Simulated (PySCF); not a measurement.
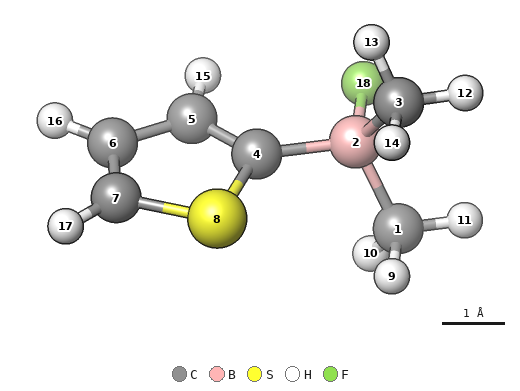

*The input geometry (ball-and-stick view, seen at a tilt; atoms are numbered from 1 in the order of the input).*

Bond lengths as drawn: B–C 1.64 Å, B–F 1.46 Å, C–C 1.37 to 1.43 Å, C–H 1.09 to 1.11 Å and C–S 1.73 to 1.74 Å.

## NMR shielding calculation, with input and output: C6H9BFS (charge −1)

C6H9BFS, charge −1, SMILES C[B-](C)(F)c1cccs1, computed with GIAO PBE0/pcSseg-1 NMR shielding, non-relativistic, gas phase (PySCF 2.14.0).

The geometry comes from this level: PBE0-D3(BJ)/ma-def2-SVP. Figures and captions count atoms from 1; the log counts them from 0 in places.

## The program's output
```
coarse grid: 15896 points
cycle   1  E = -756.2320132911  dE =  9.966e-01  |g| = 7.824e-01  |ddm| = 3.968e+00
cycle   2  E = -756.0967462028  dE =  1.353e-01  |g| = 1.130e+00  |ddm| = 2.624e+00
cycle   3  E = -756.3815719342  dE = -2.848e-01  |g| = 1.672e-01  |ddm| = 1.704e+00
cycle   4  E = -756.3879398765  dE = -6.368e-03  |g| = 6.647e-02  |ddm| = 2.176e-01
cycle   5  E = -756.3890179578  dE = -1.078e-03  |g| = 2.402e-02  |ddm| = 8.538e-02
cycle   6  E = -756.3891414211  dE = -1.235e-04  |g| = 4.967e-03  |ddm| = 2.894e-02
cycle   7  E = -756.3891464106  dE = -4.990e-06  |g| = 1.741e-03  |ddm| = 5.713e-03
final grid: 150160 points
cycle   8  E = -756.4478513218  dE = -5.211e-05  |g| = 1.044e-02  |ddm| = 3.906e-02
cycle   9  E = -756.4478265833  dE =  2.474e-05  |g| = 1.421e-02  |ddm| = 2.486e-02
cycle  10  E = -756.4478786428  dE = -5.206e-05  |g| = 1.835e-03  |ddm| = 1.584e-02
cycle  11  E = -756.4478794930  dE = -8.502e-07  |g| = 3.945e-04  |ddm| = 2.132e-03
cycle  12  E = -756.4478795302  dE = -3.720e-08  |g| = 1.515e-04  |ddm| = 5.546e-04
cycle  13  E = -756.4478795356  dE = -5.374e-09  |g| = 4.008e-05  |ddm| = 2.073e-04
cycle  14  E = -756.4478795360  dE = -3.720e-10  |g| = 1.248e-05  |ddm| = 4.370e-05
```

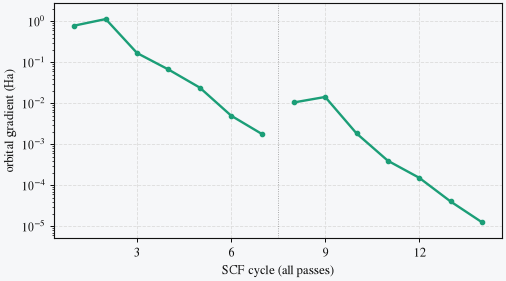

*Convergence of the self-consistent field: orbital gradient against the SCF cycle. The dotted line marks the change from a coarse to the final integration grid.*

The first 7 cycles use a coarse grid, the final grid takes over at cycle 8, and the field converges after 14 cycles in all.

```
converged SCF energy = -756.4478795360

GIAO shielding tensors (ppm)
atom      isotropic    diamagn.    paramagn.     s11        s22        s33       span
  0 C      168.268     250.175     -81.907    154.604    166.701    183.500     28.896
  1 B      102.851     173.476     -70.625     89.277     98.396    120.880     31.603
  2 C      168.333     250.079     -81.746    154.685    166.813    183.500     28.816
  3 C       -4.014     259.078    -263.092   -113.594    -31.829    133.379    246.973
  4 C       58.780     249.614    -190.833    -25.787     56.775    145.353    171.139
  5 C       56.554     255.587    -199.033    -30.062     53.232    146.491    176.554
  6 C       60.355     263.903    -203.548    -31.291     72.271    140.085    171.376
  7 S      276.363    1058.737    -782.374    136.407    310.662    382.019    245.612
  8 H       31.851      31.674       0.177     28.143     31.409     36.000      7.857
  9 H       31.528      31.392       0.136     28.356     30.295     35.932      7.576
 10 H       31.612      30.324       1.288     28.557     28.999     37.281      8.723
 11 H       31.608      30.255       1.353     28.551     29.014     37.259      8.708
 12 H       31.523      31.238       0.286     28.364     30.251     35.956      7.592
 13 H       31.848      31.609       0.239     28.124     31.417     36.004      7.880
 14 H       24.289      32.895      -8.606     20.365     24.353     28.148      7.783
 15 H       24.766      30.835      -6.068     22.063     24.454     27.783      5.720
 16 H       24.808      31.976      -7.168     22.221     24.597     27.605      5.383
 17 F      388.781     471.213     -82.432    350.415    396.962    418.967     68.551
```

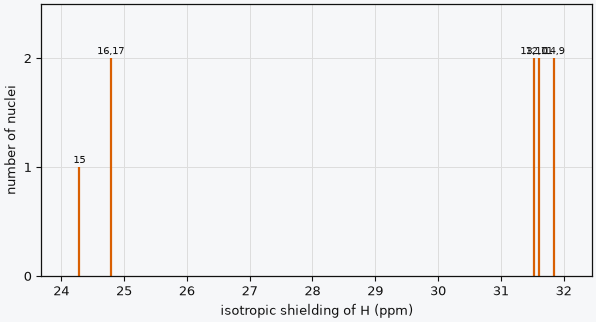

*Isotropic shieldings of the hydrogen nuclei in this fixed geometry, labelled by atom number; shielding grows to the right, so chemical shift grows to the left.*

The least shielded is H15 (24.3 ppm), the most shielded H9 (31.9 ppm).

This output came from the following input.

## The input
```
{"job": {"kind": "nmr", "xc": "PBE0", "basis": "pcSseg-1", "pop": false}, "charge": -1, "multiplicity": 1}
C     -1.874498    -1.231725    -0.389687
B     -1.192853     0.139732     0.189459
C     -1.721160     1.468212    -0.608310
C      0.441857     0.040196     0.126586
C      1.355796     0.067431     1.159452
C      2.721008    -0.046876     0.757477
C      2.862439    -0.164506    -0.602671
S      1.311963    -0.132257    -1.364628
H     -1.616540    -1.410222    -1.450148
H     -1.545571    -2.118659     0.181928
H     -2.977447    -1.178784    -0.321878
H     -2.823065     1.546998    -0.549203
H     -1.295021     2.393499    -0.179612
H     -1.448234     1.446459    -1.679799
H      1.023126     0.169740     2.194808
H      3.568560    -0.042710     1.448950
H      3.779543    -0.265684    -1.183198
F     -1.533008     0.274080     1.607700
```

The first line tells a small driver script what to run in PySCF; the rest is the geometry in Å.

Launch command:
```bash
OMP_NUM_THREADS=1 python <driver script> task.json out
```

## Key numbers

```tsv
quantity	value
outcome	converged
total energy	−756.447880 hartree
HOMO	−2.07 eV
LUMO	3.86 eV
isotropic shielding, C	−4.0 to 168.3 ppm
isotropic shielding, B	102.9 ppm
isotropic shielding, S	276.4 ppm
isotropic shielding, H	24.3 to 31.9 ppm
isotropic shielding, F	388.8 ppm
hardware	1 CPU thread, shared host
wall time	29 s
peak memory	1.1 GiB
```

Hardware: one thread of Arm Neoverse V2. The machine was shared with other jobs.
